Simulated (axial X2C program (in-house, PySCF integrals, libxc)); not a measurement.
# Run report: RaGe, relativistic diatomic calculation

RaGe, single determinant with Ω = 1. Computed at this level: HF, two-component X2C with atomic mean-field Coulomb and Gaunt terms, Ra dyall-v2z, Ge dyall-v2z (cores contracted) (axial X2C program (in-house, PySCF integrals, libxc)).

Summary:

```tsv
quantity	value
outcome	converged
bond length rₑ	3.371 Å
ωₑ	117.2 cm⁻¹
energy at the minimum	−27088.99460 hartree
depth below the fragments	1.11 eV
hardware	1 CPU thread, shared host
wall time	20 s
```

Notes:

Hartree–Fock lacks correlation, so it usually binds too weakly.

Input:
```
{"zs": [88, 32], "q": 0, "bas": ["dyall-v2z", "dyall-v2z"], "levels": ["PBE0", "HF", "PW91", "PBE50"], "cc": false, "r0": 3.22, "npts": 10, "nst": 2, "ntry": 6}
```

The line is the task of a batch: nuclear charges, charge, bases, the levels to run, a first guess of the distance and further settings. This report covers HF with spin-orbit coupling. The log is that of the reference distance 3.236 Å.

Launched within a batch (the task file carries these settings):
```bash
python <driver script> task.json out
```

The program's output:
```
two-component X2C + atomic mean field  HF
basis functions 199  fitting functions 1149  grid points 5811
iter        total energy     max residual
   1     -27088.937107539     9.19e-01
   2     -27088.987783551     1.05e-02
   3     -27088.991330526     8.82e-03
   4     -27088.992404495     2.88e-03
   5     -27088.993051964     2.22e-03
   6     -27088.993429417     1.26e-03
   7     -27088.993522125     5.59e-04
   8     -27088.993533491     2.71e-04
   9     -27088.993536021     1.17e-04
  10     -27088.993536671     3.81e-05
  11     -27088.993536824     1.05e-05
  12     -27088.993536848     5.48e-06
  13     -27088.993536856     4.72e-06
  14     -27088.993536858     3.91e-06
  15     -27088.993536859     3.08e-06
  16     -27088.993536861     1.79e-06
converged
one-electron -37822.69863113  Coulomb 10819.74761341  exact exchange -519.79583584  xc functional 0.00000000  nuclear repulsion 460.49537267  atomic mean-field constant -26.74205596
```

The points of the curve:

```csv
R (Å),E (hartree),"dipole (D; origin at the first atom, positive when the second is positive)",highest filled (eV),lowest empty (eV)
2.815,−27088.966860,−3.79,−4.79,0.02
2.945,−27088.980376,−4.32,−4.89,−0.02
3.042,−27088.986921,−4.75,−4.96,−0.06
3.139,−27088.991138,−5.19,−5.03,−0.10
3.236,−27088.993537,−5.64,−5.10,−0.14
3.349,−27088.994578,−6.16,−5.18,−0.18
3.462,−27088.994203,−6.68,−5.26,−0.23
3.608,−27088.992249,−7.34,−5.35,−0.30
3.786,−27088.988407,−8.07,−5.45,−0.37
4.045,−27088.981401,−8.91,−5.56,−0.47
```

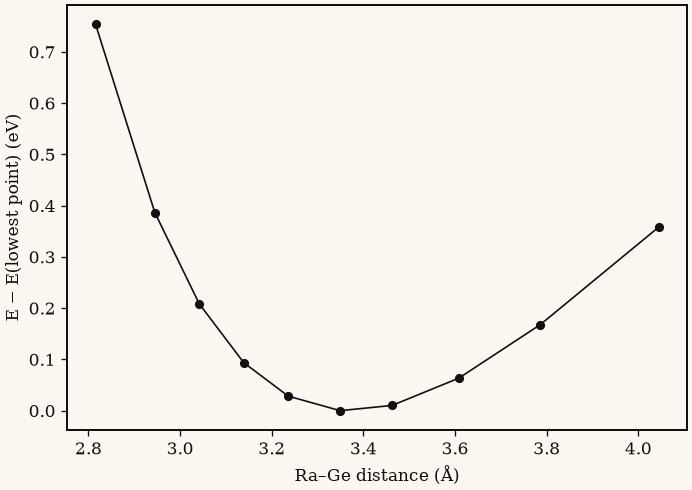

Figure 1. Energy at 10 bond lengths, for one set of occupations held fixed; the line joins the points. A polynomial of degree 6 through 9 points gives rₑ = 3.371 Å, ωₑ = 117.2 cm⁻¹, ωₑxₑ = 0.23 cm⁻¹ and Bₑ = 0.02663 cm⁻¹. The minimum lies 1.11 eV below Ra + Ge, each computed as one determinant at the same level.

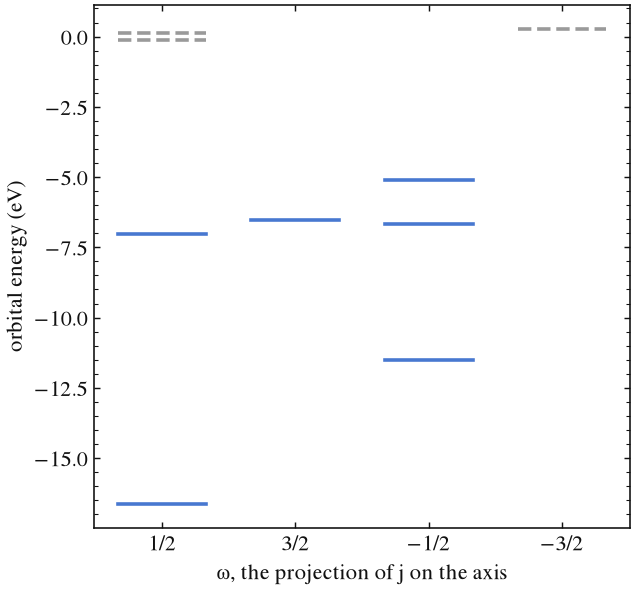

Figure 2. Orbital energies near the frontier at 3.24 Å, filled (solid) and empty (dashed). The highest filled spinor (−1/2; 79 % Ra s, 16 % Ra p) lies at −5.10 eV, the lowest empty one (1/2; 82 % Ra s, 10 % Ra p) at −0.14 eV.
